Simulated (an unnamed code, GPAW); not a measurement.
## Al chain with one Ag atom in line: current against bias, fitted and tested on a withheld row

System: Al chain with one Ag atom in line, 14 Al and 1 Ag in the cell. Cell as run: a = 9.000, b = 9.000, c = 36.202 Å, angles 90.0, 90.0, 90.0°, 15 atoms.

Method: unnamed-code plane waves; relaxation of the junction with the lead ends held; GPAW LCAO, PAW setups; Landauer transmission from Green's functions with principal layers (ASE), zero bias (GPAW 26.7.0). Settings shared by all rows: DZP basis, PBE, grid spacing 0.2 Å, smearing width 0.1 eV, energies (-2, 2, 0.025) eV, broadening 0.0001 eV, 1×1×2 SCF mesh, 12 k-points along the leads, period 9.6 Å, temperature 300 K. The run had no spin polarisation, so a magnetic state, which chains and small molecules with open shells often have, wasn't tested. The currents use the zero-bias T(E) throughout, which holds only while the bias is small against the distance to the nearest feature.

Current through one cell, from the zero-bias transmission. not self-consistent under bias; the bias window is split evenly.

The table, with one value held back:

```csv
bias (V),current (μA)
0.1,7.44
0.2,14.90
0.5,?
1,63.90
1.5,81.21
2,105.28
```

Q: What current should the row at bias = 0.5 V hold? Fit a suitable law to the other rows.

**Law.** With a transmission fixed at zero bias and a window split evenly, the current is odd in the bias: the first term is the conductance and the next ones follow the change of the transmission across the window. In symbols, I = c1 V + c3 V³ + c5 V⁵, with current in μA.

**Fit.** Least squares on 5 rows gives c1 = 76.4136, c3 = -14.9267 and c5 = 2.2454.

```
bias (V)  computed      fit  computed − fit
     0.1      7.44    7.626          -0.186
     0.2     14.90   15.164          -0.264
       1     63.90   63.732           0.168
     1.5     81.21   81.294          -0.084
       2    105.28  105.266           0.014
```

In this fit the linear term is a conductance of 0.986 G₀ (G₀ = 77.48 μS).

**Prediction.** At bias = 0.5 V the law predicts 36.411 μA. The computed value is 37.32 μA, 0.909 above the prediction (2.5 % of it). The row lies between fitted rows, so this is an interpolation. The miss is 5.4 times the rms residual of the fit, 0.167.

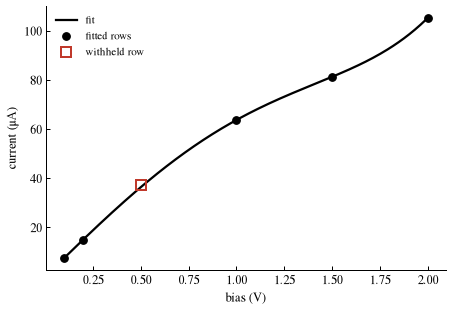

The rows, the fitted law and the withheld row.

Cost of the run (GPAW, transmission, PBE, LCAO, Al14Ag, 15 atoms, k-mesh 1×1×2, basis dzp, transverse mesh 1×1): 2 min of wall time on 1 thread of Intel Xeon 6975P-C (Granite Rapids), shared host.

[Logs are printed without paths, hosts, clocks, repeated set-up lines and the standing remarks that a program may print on its own settings, such as how far it seeks lower states.]

[Hosts, paths, dates, database ids (printed as entryN), source tags and the programs' standing remarks are cut or masked in the printed files.]
